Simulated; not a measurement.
Run report: LaTl, single-point calculation

- system: LaTl (Pm-3m, 2 atoms in the cell)
- method: DFT PBE, scalar-relativistic, plane waves, PAW, no spin polarisation

The structure was built on a prototype by a generator; it need not be a known phase. Figures and captions count atoms from 1; the log counts them from 0 in places.

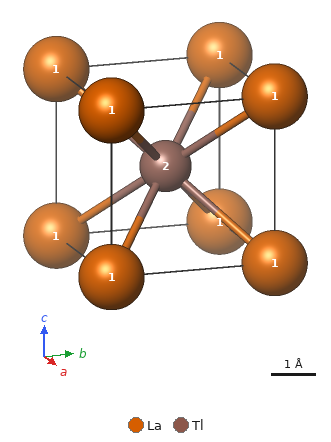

Figure 1. The structure (ball-and-stick view of the cell of the calculation, seen slightly off an axis; atoms are numbered from 1 in the order of the input). Near neighbours in the crystal (not all of them lie inside the picture): La has 8 Tl at 3.41 Å; Tl has 8 La at 3.41 Å.

**Input**
```yaml
crystal:
  lattice:
    - [3.9359980666, 0.0, 0.0]
    - [0.0, 3.9359980666, 0.0]
    - [0.0, 0.0, 3.9359980666]
  atoms:
    - { symbol: La, position: [0.0, 0.0, 0.0] }
    - { symbol: Tl, position: [0.5, 0.5, 0.5] }
basis:
  ecutwfc: 420
kpoints:
  mp_grid: { grid: [4, 4, 4] }
hamiltonian:
  xc: pbe
scf:
  occupations: { method: gaussian, width: 0.1 }
output:
  forces: true
  stress: true
  eigenvalues: true
```

Hardware: 4 threads of Arm Neoverse V2, 24 GiB of memory available, shared host.

Launch command:
```bash
dft run input.yaml --threads 4 --pin off --max-ram 10240MiB --backend cpu --events-out ev --progress --plain --runs-dir out
```

**Log**
```
Engine: dft, aarch64-unknown-linux-gnu
Pseudopotentials: kind: paw
Pseudopotential: La, paw, valence charge 11, recommended cutoff 420 eV (normal), La.paw
Pseudopotential: Tl, paw, valence charge 13, recommended cutoff 420 eV (normal), Tl.paw
Functional definition: PBE
  parameter kappa = 0.804
  parameter beta = 0.06672455060314922
  exchange = pbe_x(kappa = kappa, mu = beta*pi^2/3)
  correlation = pbe_c(beta = beta)
Crystal: 2 atoms, lattice volume = 60.977 Å³
Basis set: ecut = 420 eV, 1213 PW (Γ), exchange–correlation on 54×54×54 points (8 copies of the dense FFT grid, shifted against one another)
Bands: 16, of which v1, the nominal top of the filled ones, is band 12 counted from 1 (11 counted from 0)
Symmetry: 48 space group operations
Space group: Pm-3m (ITA 221), of the structure as read, at distance tolerance 3.9e-5 Å
k-points: 10 of 64
Non-local potential: La, projectors of the file, l = 0: 3, l = 1: 2, l = 2: 2, l = 3: 3
Non-local potential: Tl, projectors of the file, l = 0: 2, l = 1: 2, l = 2: 2, l = 3: 1
PAW form: soft (Blöchl's): semilocal exchange-correlation on the pseudo side does not see the compensation charge
PAW one-centre angular grid: La, 590 points (default); XC on 64 Gauss nodes
PAW one-centre angular grid: Tl, 590 points (default); XC on 64 Gauss nodes
Initial density: superposition of atomic densities (neutral atoms: chi_scale 0, normalization atom), corrected by the library's trained network
Initial wavefunctions: pseudopotential atomic-orbital guess
Functional: x = pbe(κ = 0.804, μ = 0.2195149727645171), c = pbe(β = 0.06672455060314922)
SCF iter   1: F=—  HF=-17695.012149 eV  |F-HF|=—  |Δ(HF+E_count)|=         —  Δρ=2.68e-3  dr2=5.45e-3  ethr=1.77e-3  ⟨swp⟩=4.2  Hψ=670  notcnv=0
preconditioner: auto → Kerker (q_TF=auto, 2.336 Å⁻¹)  [metal: Δε(μ)=0.009 eV  Ē_g=11.667 eV  σ=0.100 eV  W_gap=0.05  n_scr=18 (ndim 8)  ℏωp=22.3 eV  f_vac=0.000  D(μ)=4.31/eV (n_scr^D=56)]
SCF iter   2: F=—  HF=-17695.010186 eV  |F-HF|=—  |Δ(HF+E_count)|=   1.96e-3  Δρ=1.27e-3  dr2=1.27e-3  ethr=2.27e-5  ⟨swp⟩=2.2  Hψ=413  notcnv=0
SCF iter   3: F=—  HF=-17695.010060 eV  |F-HF|=—  |Δ(HF+E_count)|=   1.26e-4  Δρ=4.34e-4  dr2=1.16e-4  ethr=5.28e-6  ⟨swp⟩=2.0  Hψ=296  notcnv=0
SCF iter   4: F=—  HF=-17695.010093 eV  |F-HF|=—  |Δ(HF+E_count)|=   3.33e-5  Δρ=8.76e-5  dr2=5.35e-6  ethr=4.85e-7  ⟨swp⟩=2.1  Hψ=232  notcnv=0
SCF iter   5: F=—  HF=-17695.010125 eV  |F-HF|=—  |Δ(HF+E_count)|=   3.13e-5  Δρ=2.10e-5  dr2=2.78e-7  ethr=2.23e-8  ⟨swp⟩=2.1  Hψ=257  notcnv=0
SCF iter   6: F=-17695.010125 eV  HF=-17695.010125 eV  |F-HF|=1.09e-8  |Δ(HF+E_count)|=   1.33e-7  Δρ=5.56e-6  dr2=2.85e-8  ethr=4.17e-10  ⟨swp⟩=6.2  Hψ=785  notcnv=0
SCF 1 converged in 6 iterations: F = -17695.010125 eV  dr2 = 2.85e-8
  greatest PAW one-centre occupation: 0.972 electrons in one spin orbital (limit 2), on the La atom at site 0 (counted from 0), in its partial waves of l = 0
SCF converged after 6 iterations
Free energy (F): -17695.010125 eV
Harris-Foulkes:  -17695.010125 eV  (|F-HF|=1.09e-8)
Internal energy: -17694.988900 eV  (E = F + TS)
E sigma→0 (E₀):  -17694.999512 eV
Entropy (-TS):   -0.021225 eV (-10.612 meV/atom)
Fermi energy:    11.762477 eV
--- Per-component energies (eV) ---
  E_band       = -12.171953
  E_kinetic    = 527.788046
  E_local      = -1192.798548  (includes V_loc(G=0)·N_el)
  E_nonlocal   = 412.103024
  E_hartree    = 434.741833
  E_xc         = -370.020153
  E_vxc        = -289.988400  (∫ρ·V_xc dr)
  E_paw        = -15582.148436  (= ΣΔE_a)
  E_vpaw       = -338.760240  (= ΣTr[D̂ρ^β])
  E_aug_tail   = 0.000034  (compensation charges beyond the density's cutoff)
  E_ewald      = -1924.654700
  E_smearing   = -0.021225  (= −TS)
  E_closure    = 0.000000  (closes the sum)
  Σ components = -17695.010125   (vs F -17695.010125, Δ=0.00e0)
--- Forces (eV/Å), atoms counted from 1 ---
  atom   1  La     0.00000000     0.00000000     0.00000000
  atom   2  Tl     0.00000000    -0.00000000     0.00000000
  max |Σ_I F_I| component: 1.89e-29 eV/Å
--- Stress (GPa, compression-positive) ---
        2.491349       0.000000       0.000000
        0.000000       2.491349       0.000000
        0.000000       0.000000       2.491349
  P = ⅓ Tr σ = 2.4913 GPa (24.913 kbar)
--- Band table (eV; the first three rows and the last of 10) ---
  k-point 0: bands = ["-21.1442", "-4.6437", "-4.6437", "-4.6437", "0.3970", "0.3970", "0.5432", "0.5432", "0.5432", "3.8341", "11.5264", "11.5264", "13.2211", "13.2211", "13.2211", "13.4889"]
  k-point 1: bands = ["-21.1242", "-4.9566", "-4.6305", "-4.6305", "0.4113", "0.5125", "0.5495", "0.5516", "0.5516", "4.5989", "10.6457", "11.6330", "12.9046", "12.9046", "13.0843", "13.4143"]
  k-point 2: bands = ["-21.1041", "-5.2424", "-4.6174", "-4.6174", "0.4255", "0.5557", "0.5612", "0.5612", "0.6268", "5.7823", "8.6984", "11.7588", "12.3766", "12.3766", "13.3192", "13.4290"]
  k-point 9: bands = ["-21.0305", "-5.0701", "-5.0701", "-5.0701", "0.5653", "0.5653", "0.5653", "0.7283", "0.7283", "7.1387", "9.3743", "9.3743", "9.3743", "13.5138", "13.5138", "13.5138"]
```

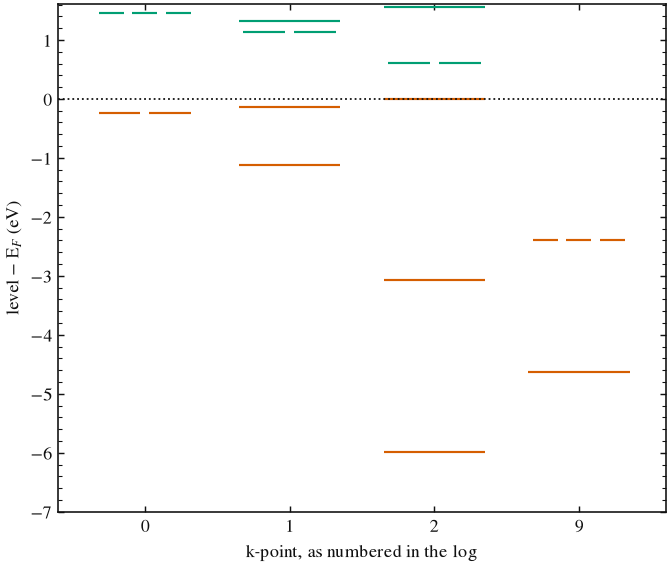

Figure 2. Kohn–Sham levels near the Fermi level (dotted) at the few k-points that the log prints; levels within 0.02 eV of each other stand side by side. The system is metallic on the full mesh.

**Results in brief**

```json
{"quantity": "outcome", "value": "converged"}
{"quantity": "space group (tolerance 0.01 Å)", "value": "Pm-3m (221)"}
{"quantity": "electrons treated", "value": "24"}
{"quantity": "free energy", "value": "−17695.0101 eV"}
{"quantity": "Fermi energy", "value": "11.762 eV"}
{"quantity": "gap on the k-point mesh", "value": "none (metallic)"}
{"quantity": "pressure", "value": "2.49 GPa"}
{"quantity": "largest force (length of the vector)", "value": "under 0.001 eV/Å"}
{"quantity": "peak memory", "value": "0.33 GiB"}
```

Spin–orbit coupling is left out, which matters for Tl.

Time and hardware: the PBE single point behind this (2 atoms in its input) took 0.35 s (wall time) on 4 threads of Arm Neoverse V2. The machine was shared with other jobs. The program was a development build.
